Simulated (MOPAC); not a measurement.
**Geometry relaxation of CH₆FGe₂ (part 1 of 2)**

- system: CH₆FGe₂, multiplicity 2, SMILES [CH3][Ge]([F])[GeH3]
- method: PM3, unrestricted, COSMO solvent methanol (MOPAC 23.2.5)

The atoms were displaced at random from an optimised geometry.

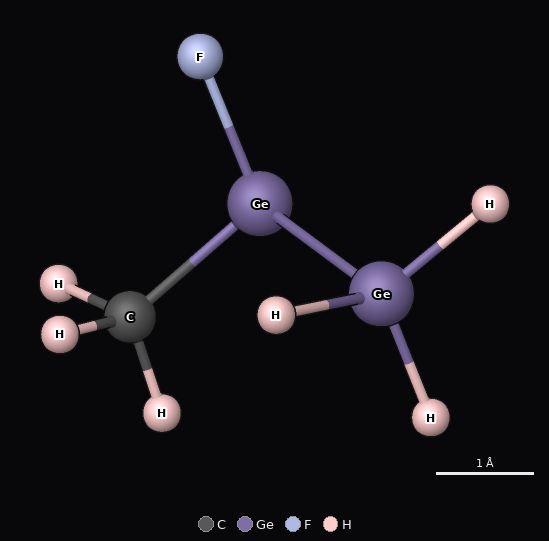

*The starting structure (ball-and-stick view, seen at a tilt). Sticks mark near contacts.*

Bond lengths as drawn: C–Ge 1.83 Å, C–H 1.05 to 1.28 Å, F–Ge 1.71 Å, Ge–Ge 2.36 Å and Ge–H 1.46 to 1.70 Å.

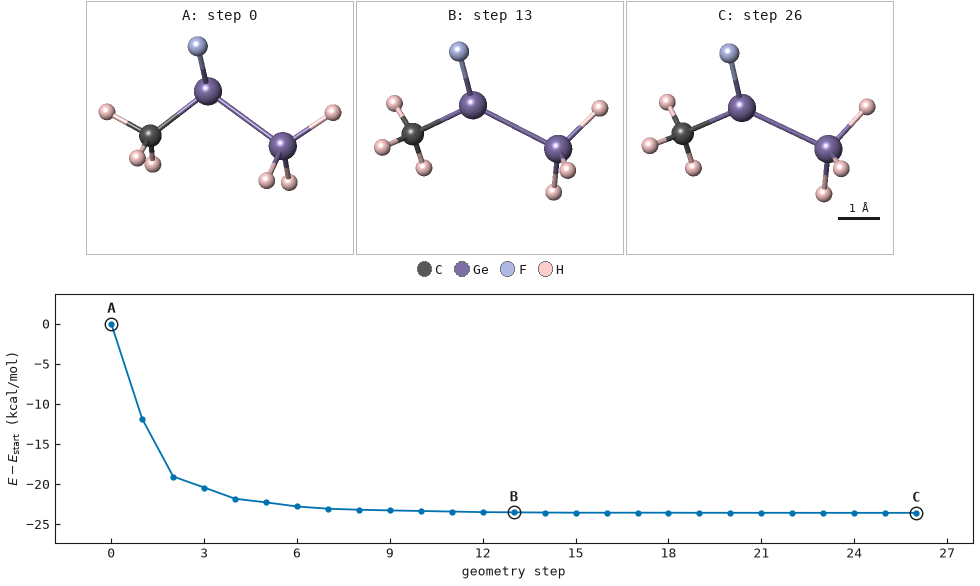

*Frames of the relaxation (ball-and-stick view, seen at a tilt) above the curves, on which the letters mark them (steps are counted from 0).*

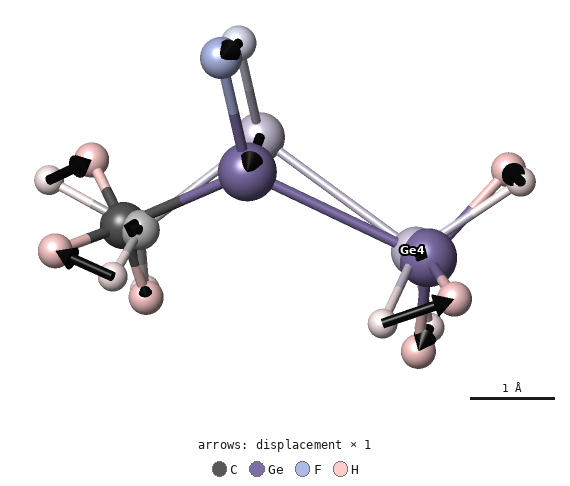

*Start (faint) and end (solid) with the displacements as black arrows, at true length (ball-and-stick view, seen at a tilt). The two geometries are laid on each other by the best rigid fit.*

Over 26 geometry steps the energy falls by 23.6 kcal/mol. H9 moves most after the best rigid fit: 0.91 Å. Largest moves by element: H 0.91 Å, Ge 0.80 Å, F 0.49 Å, C 0.25 Å. Among the contacts that change: Ge4–H9 1.697 → 1.499 Å, C1–H6 1.277 → 1.094 Å, C1–Ge2 1.826 → 1.907 Å, C1–H5 1.049 → 1.094 Å. Among the angles that change: C1–Ge2–Ge4 106.9° → 122.2°, F3–Ge2–Ge4 110.8° → 122.2°, H6–C1–H7 99.0° → 108.1°. (Atoms are counted from 1 in the order of the input.)

The input that produced these results follows, with the program's output.

The input (job.mop)
```
gnorm=0.1 eps=32.6 doublet cycles=300 precise ef pm3 aux(precision=9) threads=1
job CH6FGe2

C     0.000000  0    0.000000  0    0.000000  0   0   0   0
Ge    1.826055  1    0.000000  0    0.000000  0   1   0   0
F     1.705121  1  111.156060  1    0.000000  0   2   1   0
Ge    2.361451  1  110.840650  1 -118.786650  1   2   3   1
H     1.048963  1  118.867170  1  -56.560620  1   1   2   3
H     1.277186  1  100.363450  1 -125.357410  1   1   5   2
H     1.118435  1  106.430770  1 -102.683710  1   1   5   6
H     1.460737  1  107.208140  1 -178.806720  1   4   2   3
H     1.696902  1  110.739740  1  114.873250  1   4   8   2
H     1.526372  1  111.543580  1  123.076730  1   4   8   9
```

Launch command:
```bash
mopac job.mop
```

The program's output
```
MOPAC v23.2.5
PM3 CALCULATION RESULTS

 *  PM3        - The PM3 Hamiltonian to be used
 *  DOUBLET    - SPIN STATE DEFINED AS A DOUBLET
 *  EPS=32.6   - USE COSMO IMPLICIT SOLVATION MODEL
 *  PRECISE    - TIGHTER CRITERIA TO BE USED
 *  EF         - USE EF ROUTINE FOR MINIMUM SEARCH
 *  THREADS=1  - MULTI-THREADING NOT USED
 *  CYCLES=    - DO A MAXIMUM OF 300 STEPS
 *  GNORM      - EXIT WHEN GRADIENT NORM DROPS BELOW 0.100
 *  AUX        - OUTPUT AUXILIARY INFORMATION
gnorm=0.1 eps=32.6 doublet cycles=300 precise ef pm3 aux(precision=9) threads=1
 job CH6FGe2

  ATOM    CHEMICAL      BOND LENGTH      BOND ANGLE     TWIST ANGLE
 NUMBER    SYMBOL       (ANGSTROMS)      (DEGREES)       (DEGREES)
   (I)                     NA:I           NB:NA:I       NC:NB:NA:I       NA    NB    NC
     1       C          0.00000000       0.0000000       0.0000000        0     0     0
     2      Ge          1.82605500  *    0.0000000       0.0000000        1     0     0
     3       F          1.70512100  *  111.1560600  *    0.0000000        2     1     0
     4      Ge          2.36145100  *  110.8406500  * -118.7866500  *     2     3     1
     5       H          1.04896300  *  118.8671700  *  -56.5606200  *     1     2     3
     6       H          1.27718600  *  100.3634500  * -125.3574100  *     1     5     2
     7       H          1.11843500  *  106.4307700  * -102.6837100  *     1     5     6
     8       H          1.46073700  *  107.2081400  * -178.8067200  *     4     2     3
     9       H          1.69690200  *  110.7397400  *  114.8732500  *     4     8     2
    10       H          1.52637200  *  111.5435800  *  123.0767300  *     4     8     9

          CARTESIAN COORDINATES

    NO.       ATOM           X           Y           Z

     1         C          0.0000      0.0000      0.0000
     2        Ge          1.8261      0.0000      0.0000
     3         F          2.4414      1.5902      0.0000
     4        Ge          2.5140     -1.1671      1.9342
     5         H         -0.5064      0.5062      0.7666
     6         H         -0.5258      0.5507     -1.0254
     7         H         -0.4754     -1.0092     -0.0805
     8         H          1.9702     -2.5195      1.8392
     9         H          1.8268     -0.3336      3.2429
    10         H          4.0350     -1.1822      2.0603

           Empirical Formula: C H6 Ge2 F  =    10 atoms

      MOLECULAR POINT GROUP   :   C1

 DOUBLET STATE CALCULATION

          UHF CALCULATION, NO. OF ALPHA ELECTRONS =   13
                           NO. OF BETA  ELECTRONS =   12

          Geometry optimization using EF

          DIAGONAL MATRIX USED AS START HESSIAN

 CYCLE:     1 TIME:   0.020 TIME LEFT:  2.00D  GRAD.:   116.884 HEAT: -20.13598
 CYCLE:     2 TIME:   0.008 TIME LEFT:  2.00D  GRAD.:    73.557 HEAT: -32.00315
 CYCLE:     3 TIME:   0.008 TIME LEFT:  2.00D  GRAD.:    34.649 HEAT: -39.18649
 CYCLE:     4 TIME:   0.008 TIME LEFT:  2.00D  GRAD.:    19.366 HEAT: -40.55713
 CYCLE:     5 TIME:   0.008 TIME LEFT:  2.00D  GRAD.:    12.186 HEAT: -41.95982
 CYCLE:     6 TIME:   0.008 TIME LEFT:  2.00D  GRAD.:    13.239 HEAT: -42.41016
 CYCLE:     7 TIME:   0.008 TIME LEFT:  2.00D  GRAD.:    11.722 HEAT: -42.92571
 CYCLE:     8 TIME:   0.008 TIME LEFT:  2.00D  GRAD.:     7.440 HEAT: -43.20283
 CYCLE:     9 TIME:   0.008 TIME LEFT:  2.00D  GRAD.:     4.584 HEAT: -43.33027
 CYCLE:    10 TIME:   0.008 TIME LEFT:  2.00D  GRAD.:     4.621 HEAT: -43.41256
 CYCLE:    11 TIME:   0.008 TIME LEFT:  2.00D  GRAD.:     5.071 HEAT: -43.48613
 CYCLE:    12 TIME:   0.008 TIME LEFT:  2.00D  GRAD.:     4.633 HEAT: -43.55472
 CYCLE:    13 TIME:   0.008 TIME LEFT:  2.00D  GRAD.:     3.206 HEAT: -43.62843
 CYCLE:    14 TIME:   0.008 TIME LEFT:  2.00D  GRAD.:     2.377 HEAT: -43.65104
 CYCLE:    15 TIME:   0.008 TIME LEFT:  2.00D  GRAD.:     1.734 HEAT: -43.67997
 CYCLE:    16 TIME:   0.008 TIME LEFT:  2.00D  GRAD.:     1.446 HEAT: -43.69964
 CYCLE:    17 TIME:   0.008 TIME LEFT:  2.00D  GRAD.:     0.975 HEAT: -43.70028
 CYCLE:    18 TIME:   0.008 TIME LEFT:  2.00D  GRAD.:     0.957 HEAT: -43.69819
 CYCLE:    19 TIME:   0.012 TIME LEFT:  2.00D  GRAD.:     0.873 HEAT: -43.70031
 CYCLE:    20 TIME:   0.008 TIME LEFT:  2.00D  GRAD.:     0.687 HEAT: -43.70943
 CYCLE:    21 TIME:   0.008 TIME LEFT:  2.00D  GRAD.:     0.496 HEAT: -43.71070
 CYCLE:    22 TIME:   0.008 TIME LEFT:  2.00D  GRAD.:     0.409 HEAT: -43.71349
 CYCLE:    23 TIME:   0.008 TIME LEFT:  2.00D  GRAD.:     0.238 HEAT: -43.71359
 CYCLE:    24 TIME:   0.008 TIME LEFT:  2.00D  GRAD.:     0.163 HEAT: -43.71470
 CYCLE:    25 TIME:   0.008 TIME LEFT:  2.00D  GRAD.:     0.146 HEAT: -43.71559
 CYCLE:    26 TIME:   0.008 TIME LEFT:  2.00D  GRAD.:     0.138 HEAT: -43.71534
 CYCLE:    27 TIME:   0.004 TIME LEFT:  2.00D  GRAD.:     0.082 HEAT: -43.71534

     GRADIENT =  0.08241 IS LESS THAN CUTOFF =  0.10000

 -------------------------------------------------------------------------------
 gnorm=0.1 eps=32.6 doublet cycles=300 precise ef pm3 aux(precision=9) threads=1
 job CH6FGe2

     GEOMETRY OPTIMISED USING EIGENVECTOR FOLLOWING (EF).
     SCF FIELD WAS ACHIEVED

                              PM3 CALCULATION

          FINAL HEAT OF FORMATION =        -43.71534 KCAL/MOL =    -182.90499 KJ/MOL
          VAN DER WAALS AREA      =        139.10 SQUARE ANGSTROMS

          DIELECTRIC ENERGY       =         -0.08984 EV
          COSMO AREA              =        139.10 SQUARE ANGSTROMS
          COSMO VOLUME            =        133.97 CUBIC ANGSTROMS

          GRADIENT NORM           =          0.08241          =       0.02606 PER ATOM
          IONIZATION POTENTIAL    =          9.469679 EV
          ALPHA SOMO LUMO (EV)    =         -9.470 -2.063
          BETA  SOMO LUMO (EV)    =        -10.827 -2.123
          NO. OF ALPHA ELECTRONS  =         13
          NO. OF BETA  ELECTRONS  =         12
          MOLECULAR WEIGHT        =        182.2368         POINT GROUP:  Cs

          MOLECULAR DIMENSIONS (Angstroms)

            Atom       Atom       Distance
            H    10    H     5     5.51352
            H     8    F     3     4.37054
            H     9    H     6     3.85251

          SCF CALCULATIONS        =         29

          WALL-CLOCK TIME         =      0.238 SECONDS
          COMPUTATION TIME        =      0.238 SECONDS

  ATOM    CHEMICAL      BOND LENGTH      BOND ANGLE     TWIST ANGLE
 NUMBER    SYMBOL       (ANGSTROMS)      (DEGREES)       (DEGREES)
   (I)                     NA:I           NB:NA:I       NC:NB:NA:I       NA    NB    NC
     1       C          0.00000000       0.0000000       0.0000000        0     0     0
     2      Ge          1.90726253  *    0.0000000       0.0000000        1     0     0
     3       F          1.71808702  *  115.6609360  *    0.0000000        2     1     0
     4      Ge          2.39224567  *  122.1782322  *  179.9939088  *     2     3     1
     5       H          1.09402924  *  110.5124518  *  -60.1156128  *     1     2     3
     6       H          1.09399788  *  107.7076274  * -120.7819289  *     1     5     2
     7       H          1.09217325  *  108.0575962  * -116.5159011  *     1     5     6
     8       H          1.49745651  *  106.5229744  * -178.6604577  *     4     2     3
     9       H          1.49863860  *  112.0319271  *  116.7015513  *     4     8     2
    10       H          1.49859617  *  112.0660331  *  126.4410265  *     4     8     9

                             CARTESIAN COORDINATES

   1    C        0.000000000     0.000000000     0.000000000
   2   Ge        1.907262535     0.000000000     0.000000000
   3    F        2.651270898     1.548636357     0.000000000
   4   Ge        3.180649349    -2.025172908    -0.000215260
   5    H       -0.383359808     0.510540108     0.888416585
   6    H       -0.382935082     0.527893977    -0.878362131
   7    H       -0.406807517    -1.013533477    -0.009996763
   8    H        2.192336556    -3.149668510    -0.033733238
   9    H        3.996041995    -2.030665860     1.257171832
  10    H        4.047827682    -2.001197573    -1.222188007

           Empirical Formula: C H6 Ge2 F  =    10 atoms

      MOLECULAR POINT GROUP   :   Cs

          ALPHA EIGENVALUES
 -28.82599 -20.93342 -16.79706 -16.59874 -16.55203 -15.51110 -13.92786 -13.78935
 -12.59899 -12.57587 -11.94995 -10.89862  -9.46968  -2.06255   0.10130   0.43883
   0.50719   1.72431   3.67722   4.44497   4.45098   4.50513

           BETA EIGENVALUES
 -28.86088 -20.87440 -16.60408 -16.43580 -15.96776 -15.27612 -13.72269 -13.67003
 -12.57645 -12.45685 -11.90186 -10.82748  -2.12280  -1.59631   0.37550   0.52722
   0.59853   2.17026   3.57094   4.44848   4.46145   4.48322

              NET ATOMIC CHARGES AND DIPOLE CONTRIBUTIONS
```
